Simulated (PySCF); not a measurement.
## Electronic structure of C$_{6}$H$_{13}$ClSi in real space

The calculation's input:

```
{"job": {"kind": "nmr", "xc": "PBE0", "basis": "pcSseg-1"}, "charge": 0, "multiplicity": 1}
C     -1.971541    -0.432978    -2.155651
C     -1.737519    -0.108992    -0.890757
C     -2.256513    -0.952701     0.236265
Si    -0.725565     1.421055    -0.416347
Cl    -1.849573     2.601688     0.798763
C      0.832073     0.894494     0.545929
C      1.701442    -0.101437    -0.219631
C      2.913114    -0.537416     0.595336
H     -1.606053     0.164077    -2.973891
H     -2.540974    -1.309256    -2.427445
H     -2.818178    -1.807526    -0.134760
H     -2.904808    -0.358292     0.878764
H     -1.431051    -1.315292     0.847746
H     -0.387679     2.200685    -1.608919
H      1.433506     1.772613     0.790777
H      0.545322     0.449039     1.501932
H      2.038143     0.354550    -1.152467
H      1.106934    -0.978893    -0.483210
H      3.524611    -1.235630     0.028406
H      3.525649     0.322707     0.857461
H      2.599739    -1.025552     1.515971
```

Run with:

```sh
OMP_NUM_THREADS=1 python probes_run.py task.json out
```

Geometry: GFN2-xTB.

These are results of PBE0/pcSseg-1, SCF density, gas phase, non-relativistic in PySCF 2.14.0, not measurements.

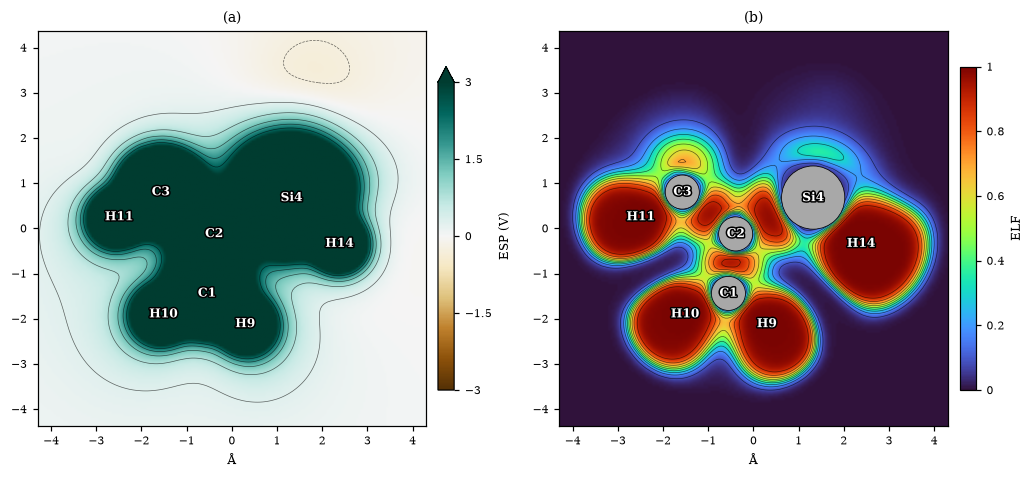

Figure 1. (a) molecular electrostatic potential; (b) electron localisation function on the plane of atoms C2, C1 and H10. Grey discs cover the atomic cores in the ELF map.

What does the map show?

Answer. The plane passes through C, Si and H nuclei. C–C (1.33 Å): the ELF peaks at about 0.95 between the atoms; a short, multiple covalent bond. C–Si (1.89 Å): the ELF peaks at about 0.95 between the atoms, as expected for a covalent bond. C–H (1.08 Å): the ELF climbs to about 1 towards the hydrogen, as it does in any bond to H; an ordinary covalent bond to hydrogen. C–C (1.50 Å): the ELF peaks at about 0.95 between the atoms (localised, covalent bonding). Si–H (1.46 Å): the ELF climbs to about 1 towards the hydrogen. In this plane, outside the dense part of the molecule, the potential is most negative (−0.3 V) near Cl5, which lies off the plane.

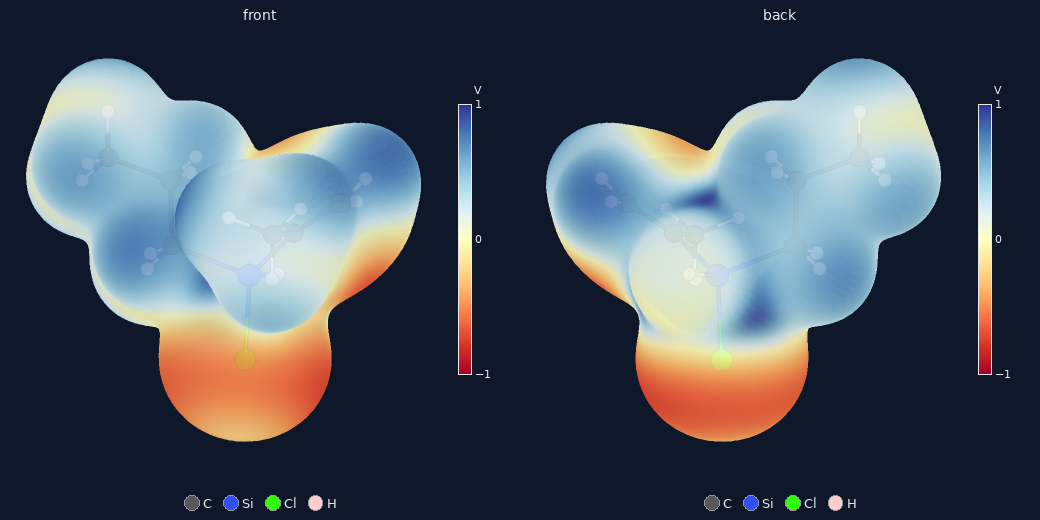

Figure 2. The molecular electrostatic potential painted on the density surface at 0.002 e/bohr³, seen from the front and from behind; the colour scale runs from red (negative) to blue (positive).

Which sites attract a positive test charge, and which a negative one?

Answer. A positive charge is drawn to the negative regions and a negative charge to the positive ones. The most negative region (about −0.7 V) lies over Cl5, the most positive (about +0.9 V) over Si4, H10 and H13.

What dipole moment does the calculation give?

Answer. Its dipole moment is 2.08 D.

The PBE0/pcSseg-1 NMR shielding run behind this (21 atoms in its input) took 2.1 min of wall time on one thread of AMD EPYC, with a peak memory of 0.97 GiB. The host was shared with other jobs.
